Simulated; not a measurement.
# Lattice dynamics of Ta2Sb (built on the sites of a database entry of Ta2N)

How does Ta2Sb (built on the sites of a database entry of Ta2N) vibrate, and is this structure a minimum?

Method: DFT PBEsol, scalar-relativistic, plane waves, PAW.

The structure was built from a prototype and need not be the compound's stable phase.

### 1. The structure

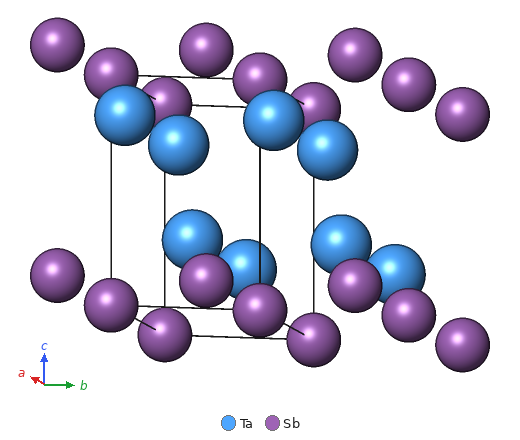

Start, viewed from a free direction; tantalum blue, antimony purple. 2×2×1 cells are drawn. Some periodic images of atoms are drawn too.

Structure file:

```cif
data_structure
_symmetry_space_group_name_H-M 'P-3m1'
_symmetry_Int_Tables_number 164
_cell_length_a 3.2885
_cell_length_b 3.2885
_cell_length_c 5.1446
_cell_angle_alpha 90.000
_cell_angle_beta 90.000
_cell_angle_gamma 120.000
_cell_volume 48.18
loop_
_atom_site_label
_atom_site_type_symbol
_atom_site_symmetry_multiplicity
_atom_site_Wyckoff_symbol
_atom_site_fract_x
_atom_site_fract_y
_atom_site_fract_z
_atom_site_occupancy
Ta1 Ta 2 d 0.66667 0.33333 0.74529 1
Sb1 Sb 1 a 0.00000 0.00000 0.00000 1
```

### 2. Coarse relaxation

A rough relaxation comes first, because large forces or stress need no tight tolerances yet.

input.yaml

```yaml
crystal:
  lattice:
    - [3.28851, 0.0, 0.0]
    - [-1.64426, 2.84794, 0.0]
    - [0.0, 0.0, 5.14463]
  atoms:
    - { symbol: Ta, position: [0.66666667, 0.33333333, 0.745289] }
    - { symbol: Ta, position: [0.33333333, 0.66666667, 0.254711] }
    - { symbol: Sb, position: [0.0, 0.0, 0.0] }
kpoints:
  mp_grid: { grid: [9, 9, 4] }
hamiltonian:
  xc: pbesol
scf:
  occupations: { method: gaussian, width: 0.1 }
output:
  forces: true
  stress: true
  eigenvalues: true
relax:
  adjacent_minimum: "off"
  f_tol: 0.05
  max_steps: 80
  cell: { stress_tol: 0.5 }
```

Started as:

```sh
> dft run input.yaml --threads 8 --pin off --max-ram 14336MiB --backend cpu --events-out ev --progress --plain --runs-dir out
```

Numbers of over 12 decimals in the logs are rounded to 6 here.

Output:

```text
The last accepted step is kept in <dir> (removed where the run ends without a failure and the disk answers)
Engine: dft, x86_64-unknown-linux-gnu
Pseudopotentials: kind: paw
Pseudopotential: Ta, paw, valence charge 13, recommended cutoff 420 eV (normal), Ta.paw
Pseudopotential: Sb, paw, valence charge 15, recommended cutoff 420 eV (normal), Sb.paw
Functional definition: PBEsol
  exchange = pbesol_x
[...]
cell:  # Å, volume = 59.7315 Å³
    - [3.305936, 2.9020449102338624e-6, 1.4115550255916497e-17]
    - [-1.652970, 2.863023, -2.823114343569476e-17]
    - [2.2082738698656106e-17, -3.8248425396339803e-17, 6.310796]
  atoms:
    - { symbol: Ta, position: [0.666667, 0.333333, 0.654242] }
    - { symbol: Ta, position: [0.333333, 0.666667, 0.345758] }
    - { symbol: Sb, position: [0, 0, 1.910749596608873e-18] }
[key lines of the parts left out:]
SCF converged after 7 iterations
Free energy (F): -26020.364799 eV
Fermi energy:    17.004469 eV
P = ⅓ Tr σ = 0.1599 GPa (1.599 kbar)
```

Wall time 5.1 s (8 threads of Intel Xeon Platinum 8488C (Sapphire Rapids), shared host); peak memory 0.54 GiB.

Relaxation path:

| step | energy less that of the first step (eV) | largest force component (eV/Å) | pressure (GPa) | volume (Å³) |
| --- | --- | --- | --- | --- |
| 1 | 0.0000 | 13.0468 | 109.17 | 48.18 |
| 2 | -5.9499 | 5.8881 | 37.28 | 53.77 |
| 3 | -7.8196 | 1.2964 | 21.28 | 55.01 |
| 4 | -8.3168 | 0.0920 | 8.21 | 58.15 |
| 5 | -8.4850 | 0.3298 | 0.09 | 60.32 |
| 6 | -8.5316 | 0.0697 | -1.16 | 60.37 |
| 7 | -8.5392 | 0.1330 | -0.15 | 59.85 |
| 8 | -8.5404 | 0.0003 | 0.16 | 59.63 |
| 9* | -8.5679 | 0.0008 | 0.76 | 59.63 |
| 10 | -8.5723 | 0.0047 | 0.16 | 59.73 |
| 11* | -8.5724 | 0.0047 | 0.16 | 59.73 |

Relaxation steps marked * repeat the geometry before them on a plane-wave basis chosen anew for their cell, so energy and pressure can jump there.

Forces are held to the 12 operations that the run works with; a distortion that breaks them can't arise in this run.

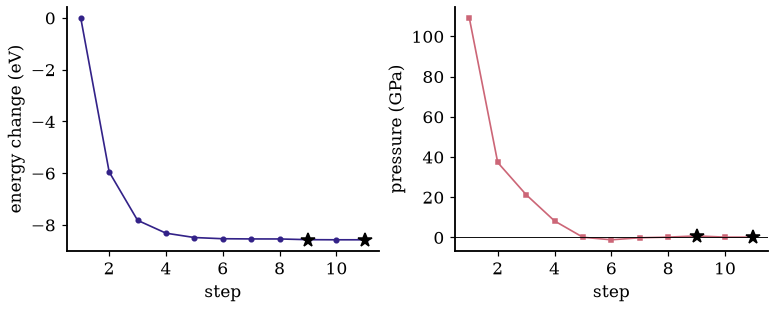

Energy and pressure along the relaxation. Stars mark steps on a basis chosen anew.

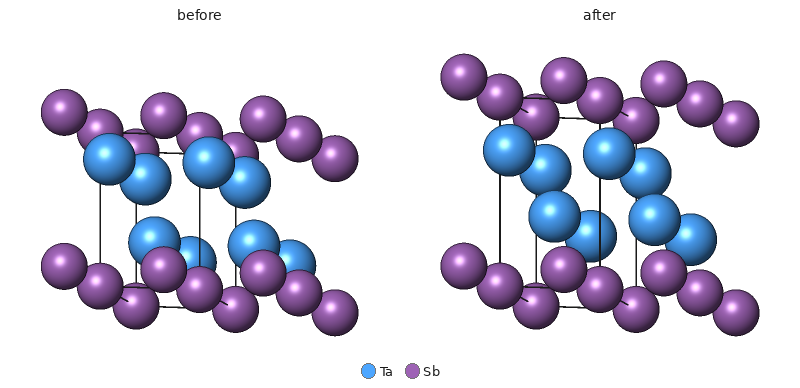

The structure before and after the relaxation, drawn at the same scale.

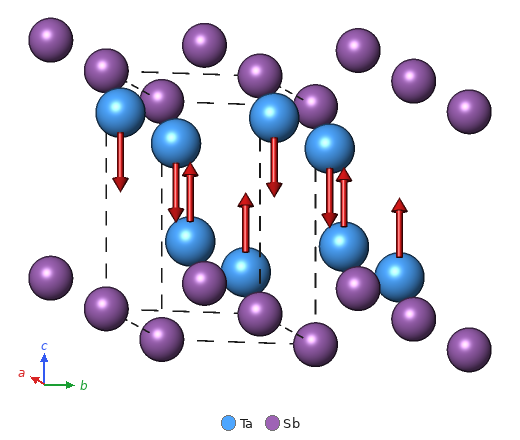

Displacements in the relaxation, exaggerated, measured against the changing cell; the longest in the cell stands for 0.57 Å. 2×2×1 cells are drawn. Some periodic images of atoms are drawn too.

| cell as run | before | after | change |
| --- | --- | --- | --- |
| a (Å) | 3.289 | 3.306 | +0.5 % |
| b (Å) | 3.289 | 3.306 | +0.5 % |
| c (Å) | 5.145 | 6.311 | +22.7 % |
| volume (Å³/atom) | 16.06 | 19.91 | +24.0 % |

The atoms that moved most (Å, as changes of fractional coordinates times the final cell):

| atom | dx | dy | dz | length |
| --- | --- | --- | --- | --- |
| Ta2 | 0.000 | 0.000 | 0.575 | 0.575 |
| Ta1 | 0.000 | 0.000 | -0.575 | 0.575 |

Final coordinates:

```xyz
3
Lattice="3.3059 0.0000 0.0000 -1.6530 2.8630 0.0000 0.0000 0.0000 6.3108" Properties=species:S:1:pos:R:3 pbc="T T T"
Ta    1.6530    0.9543    4.1288
Ta    0.0000    1.9087    2.1820
Sb    0.0000    0.0000    0.0000
```

Numbers from this step:

```
pressure          : 0.1599 GPa
volume per atom   : 19.91 Å³
gap on the k-mesh : 0 eV
```

In this step the volume went from 16.06 to 19.91 Å³/atom.

### 3. Relaxation

The cell and atoms are relaxed, since residual forces and stress would shift the frequencies.

input.yaml, the sections that differ from step 2:

```yaml
crystal:
  lattice:
    - [3.3059359663, 2.902e-06, 0.0]
    - [-1.6529704964, 2.8630230791, 0.0]
    - [0.0, 0.0, 6.3107963074]
  atoms:
    - { symbol: Ta, position: [0.6666666667, 0.3333333333, 0.6542420002] }
    - { symbol: Ta, position: [0.3333333333, 0.6666666667, 0.3457579998] }
    - { symbol: Sb, position: [0.0, 0.0, 0.0] }
kpoints:
  mp_grid: { grid: [15, 15, 8] }
relax:
  adjacent_minimum: "off"
  f_tol: 0.005
  max_steps: 80
  cell: { stress_tol: 0.05 }
# hamiltonian, scf, output: as in step 2
```

Output:

```text
[...]
Crystal: 3 atoms, lattice volume = 59.732 Å³
Basis set: ecut = 420 eV, 1185 PW (Γ), exchange–correlation on 48×48×90 points (8 copies of the dense FFT grid, shifted against one another)
Bands: 25, of which v1, the nominal top of the filled ones, is band 21 counted from 1 (20 counted from 0)
Symmetry: 12 space group operations
[...]
k-points: 192 of 1800
[...]
--- Relaxed structure (5 steps of the walk, 4 accepted, 1 SCFs on fresh bases) ---
[...]
cell:  # Å, volume = 59.8547 Å³
    - [3.316429, 2.911236225999346e-6, -1.3397973897319358e-19]
    - [-1.658217, 2.872110, 0]
    - [-2.55757779520505e-19, 0, 6.283856]
  atoms:
    - { symbol: Ta, position: [0.666667, 0.333333, 0.654341] }
    - { symbol: Ta, position: [0.333333, 0.666667, 0.345659] }
    - { symbol: Sb, position: [0, 0, 0] }
[key lines of the parts left out:]
SCF converged after 7 iterations
Free energy (F): -26020.367740 eV
Fermi energy:    16.935452 eV
P = ⅓ Tr σ = 0.0150 GPa (0.150 kbar)
```

Run time: 8.6 s. Hardware: 8 threads; peak memory 0.68 GiB; 60 s of CPU time.

Step by step:

| step | energy less that of the first step (eV) | largest force component (eV/Å) | pressure (GPa) | volume (Å³) |
| --- | --- | --- | --- | --- |
| 1 | 0.0000 | 0.0397 | 0.14 | 59.73 |
| 2 | 0.0017 | 0.1778 | -0.60 | 60.23 |
| 3 | -0.0006 | 0.0220 | -0.07 | 59.88 |
| 4 | -0.0007 | 0.0185 | 0.05 | 59.84 |
| 5 | -0.0007 | 0.0034 | 0.01 | 59.85 |
| 6* | -0.0007 | 0.0034 | 0.02 | 59.85 |

Relaxation steps marked * repeat the geometry before them on a plane-wave basis chosen anew for their cell, so energy and pressure can jump there. Relaxation step 2 was tried and not accepted.

Forces are held to the 12 operations that the run works with; a distortion that breaks them can't arise in this run.

| conventional cell, symmetrised | before | after | change |
| --- | --- | --- | --- |
| a (Å) | 3.306 | 3.316 | +0.3 % |
| b (Å) | 3.306 | 3.316 | +0.3 % |
| c (Å) | 6.311 | 6.284 | -0.4 % |
| volume (Å³/atom) | 19.91 | 19.95 | +0.2 % |

Final coordinates:

```xyz
3
Lattice="3.3164 0.0000 0.0000 -1.6582 2.8721 0.0000 0.0000 0.0000 6.2839" Properties=species:S:1:pos:R:3 pbc="T T T"
Ta    1.6582    0.9574    4.1118
Ta    0.0000    1.9147    2.1721
Sb    0.0000    0.0000    0.0000
```

Numbers from this step:

```yaml
pressure: 0.01501 GPa
volume_per_atom: 19.95 Å³
```

In this step the volume went from 19.91 to 19.95 Å³/atom.

### 4. Relaxing to small forces for the phonons

Phonons need a cell at rest on their own settings, so the relaxation is repeated with tight tolerances on forces and stress on the k mesh and occupations of the first response run.

input.yaml

```yaml
crystal:
  lattice:
    - [3.3164285886, 2.9112e-06, 0.0]
    - [-1.6582168155, 2.872109952, 0.0]
    - [0.0, 0.0, 6.2838556443]
  atoms:
    - { symbol: Ta, position: [0.6666666667, 0.3333333333, 0.6543405229] }
    - { symbol: Ta, position: [0.3333333333, 0.6666666667, 0.3456594771] }
    - { symbol: Sb, position: [0.0, 0.0, 0.0] }
kpoints:
  mp_grid: { grid: [15, 15, 8] }
hamiltonian:
  xc: pbesol
scf:
  occupations: { method: methfessel_paxton, width: 0.2 }
output:
  forces: true
  stress: true
  eigenvalues: true
relax:
  adjacent_minimum: "off"
  f_tol: 0.001
  max_steps: 60
  cell: { stress_tol: 0.01 }
```

Output:

```text
[...]
Crystal: 3 atoms, lattice volume = 59.855 Å³
Basis set: ecut = 420 eV, 1185 PW (Γ), exchange–correlation on 48×48×90 points (8 copies of the dense FFT grid, shifted against one another)
Bands: 25, of which v1, the nominal top of the filled ones, is band 21 counted from 1 (20 counted from 0)
Symmetry: 12 space group operations
[...]
k-points: 192 of 1800
[...]
--- Relaxed structure (5 steps of the walk, 4 accepted, 1 SCFs on fresh bases) ---
[...]
cell:  # Å, volume = 59.8633 Å³
    - [3.317524, 2.9121769236362976e-6, 0]
    - [-1.658764, 2.873058, 0]
    - [0, 0, 6.280609]
  atoms:
    - { symbol: Ta, position: [0.666667, 0.333333, 0.654361] }
    - { symbol: Ta, position: [0.333333, 0.666667, 0.345639] }
    - { symbol: Sb, position: [0, 0, 0] }
[key lines of the parts left out:]
SCF converged after 4 iterations
Free energy (F): -26020.361909 eV
Fermi energy:    16.935127 eV
P = ⅓ Tr σ = -0.0000 GPa (-0.000 kbar)
```

Run time: 7.7 s. Hardware: 8 threads; peak memory 0.68 GiB.

Little changed from the start: no atom moved by 0.005 Å and no cell edge by 0.1 %.

Numbers from this step:

| Quantity | Value |
| --- | --- |
| pressure | -2.08e-5 GPa |

The largest force component left is 0.013 meV/Å and the pressure is 0.000 GPa, within the tolerances set. The cell now holds 19.95 Å³/atom.

### 5. Linear response at the zone centre

The zone centre comes first: it holds the modes that light can see, as far as symmetry allows. No field response is asked, since the mesh shows no gap.

input.yaml, the sections that differ from step 4:

```yaml
crystal:
  lattice:
    - [3.3175238347, 2.9122e-06, 0.0]
    - [-1.6587644394, 2.8730584624, 0.0]
    - [0.0, 0.0, 6.2806094502]
  atoms:
    - { symbol: Ta, position: [0.6666666667, 0.3333333333, 0.6543609232] }
    - { symbol: Ta, position: [0.3333333333, 0.6666666667, 0.3456390768] }
    - { symbol: Sb, position: [0.0, 0.0, 0.0] }
output:
  eigenvalues: true
phonons:
  method: dfpt
# kpoints, hamiltonian, scf: as in step 4
# relax: removed
```

Output:

```text
[...]
Crystal: 3 atoms, lattice volume = 59.863 Å³
Basis set: ecut = 420 eV, 1185 PW (Γ), exchange–correlation on 48×48×90 points (8 copies of the dense FFT grid, shifted against one another)
Bands: 25, of which v1, the nominal top of the filled ones, is band 21 counted from 1 (20 counted from 0)
Symmetry: 12 space group operations
k-points: 488 of 1800 (irreducible under 2 space group operations, time reversal used)
[...]
SCF iter   1: F=—  HF=-26020.369667 eV  |F-HF|=—  |Δ(HF+E_count)|=         —  Δρ=6.07e-3  dr2=4.80e-2  ethr=1.77e-3  ⟨swp⟩=5.2  Hψ=54116  notcnv=0
[...]
SCF iter   9: F=-26020.361909 eV  HF=-26020.361909 eV  |F-HF|=1.46e-11  |Δ(HF+E_count)|=  3.64e-12  S|Δr|=    0.00e0  Δρ=3.13e-8  dr2=7.36e-13  ethr=1.00e-12  ⟨swp⟩=6.0  Hψ=49425  notcnv=0
the search or the solves at the SCF's close seem to have found levels that the self-consistency loop had missed (the run counts 1). By its estimate they hold under 1e-12 electrons; where the run keeps them, the occupations were computed again with them
SCF 1 converged in 9 iterations: F = -26020.361909 eV  dr2 = 7.36e-13
[...]
DFPT response loops at Γ: preconditioner auto → Kerker (q_TF=auto, 2.562 Å⁻¹) (partly filled bands, converged f_vac=0.000); β = 1.00, the filter's whole step (`scf.mixing.beta` (0.50) is not read by the response loops under this deck's `scf.mixing.preconditioner`; to damp them name `kerker` or `kerker_dos`, under which they read `scf.mixing.beta`, and type it under 1.00, their step now; both keys bind the ground state too); Broyden in place of MSR1
SCF converged after 9 iterations
[...]
Free energy (F): -26020.361909 eV
[...]
Internal energy: -26020.360607 eV  (E = F + TS)
E sigma→0 (E₀):  -26020.361584 eV
Entropy (-TS):   -0.001302 eV (-0.434 meV/atom)
Fermi energy:    16.935127 eV
[...]
--- Band table (eV; the first three rows and the last of 488) ---
  k-point 0: bands = [... 17 lower, 16.2038, 16.2038, 16.2185, 16.2185, 19.0417, 19.1091, 19.1091, 19.2662]
  k-point 1: bands = [... 17 lower, 16.0871, 16.0871, 16.2869, 16.2869, 19.0178, 19.1816, 19.1816, 19.3649]
  k-point 2: bands = [... 17 lower, 15.9515, 15.9515, 16.3124, 16.3124, 18.9599, 19.2967, 19.2967, 19.7042]
  k-point 487: bands = [... 17 lower, 14.2691, 15.1889, 15.6246, 16.9382, 17.6539, 18.1298, 18.8001, 21.0440]
--- Phonons (Γ-DFPT): 4 representative perturbations + reference, on 488 of 1800 k-points (Σ response iterations 12) ---
  k mesh reduced under 2 symmetry operations, with k and −k counted as one. Each operation leaves every solved perturbation unchanged. A smaller set is not used because it would not reduce the number of displacements times k-points to solve
  ASR residual: 6.773e-5 → 0.000e0 eV/Å²; symmetrization residual: 9.943e-5 eV/Å²
  ASR residual per site (eV/Å²): 4.95e-5 4.95e-5 6.77e-5
  Γ frequencies (cm⁻¹): 0.00 0.00 0.00 62.34 62.34 113.31 113.31 175.65 203.93
  non-analytic LO–TO correction: not included (Born effective charges unavailable; polar crystals: no LO–TO splitting at Γ)
```

Wall time 32 s (8 threads); peak memory 2.6 GiB; 3.6 min of CPU time.

Numbers from this step:

```yaml
sum_rule_residual_before_enforcement: 6.77e-5 eV/Å²
point_group: -3m
highest_optical_mode_at_the_zone_centre_no_lo_to_term: 203.9 cm⁻¹
lowest_optical_zone_centre_mode: 62.34 cm⁻¹
```

Patterns of degenerate modes are one choice out of their space. The modes at Γ (shares of kinetic energy by element, %):

| mode | frequency (cm⁻¹) | symmetry | Ta % | Sb % |
| --- | --- | --- | --- | --- |
| 1 | 0.0 | acoustic | 75 | 25 |
| 2 | 0.0 | acoustic | 75 | 25 |
| 3 | 0.0 | acoustic | 75 | 25 |
| 4 | 62.3 | Eg | 100 | 0 |
| 5 | 62.3 | Eg | 100 | 0 |
| 6 | 113.3 | Eu | 25 | 75 |
| 7 | 113.3 | Eu | 25 | 75 |
| 8 | 175.7 | A2u | 25 | 75 |
| 9 | 203.9 | A1g | 100 | 0 |

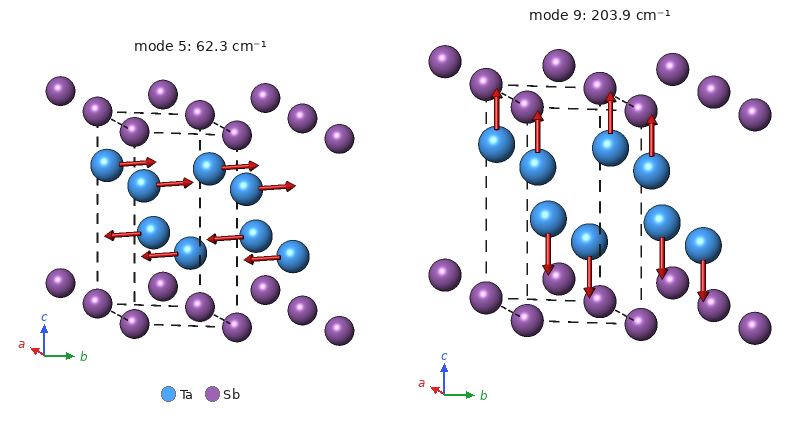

Displacement patterns of modes 5 and 9 at Γ; arrows are exaggerated. 2×2×1 cells are drawn. Some periodic images of atoms are drawn too.

Before it was imposed, the acoustic sum rule was missed by 6.8e-5 eV/Å². Small misses are needed for a sound result but don't prove that mesh and cutoff are converged. The lowest optical mode is real, 62.3 cm⁻¹.

[end of part 1 of 2]

[Logs are printed without paths, hosts, clocks, repeated set-up lines and the standing remarks that a program may print on its own settings, such as how far it seeks lower states.]

[Hosts, paths, dates, database ids (printed as entryN), source tags and the programs' standing remarks are cut or masked in the printed files.]
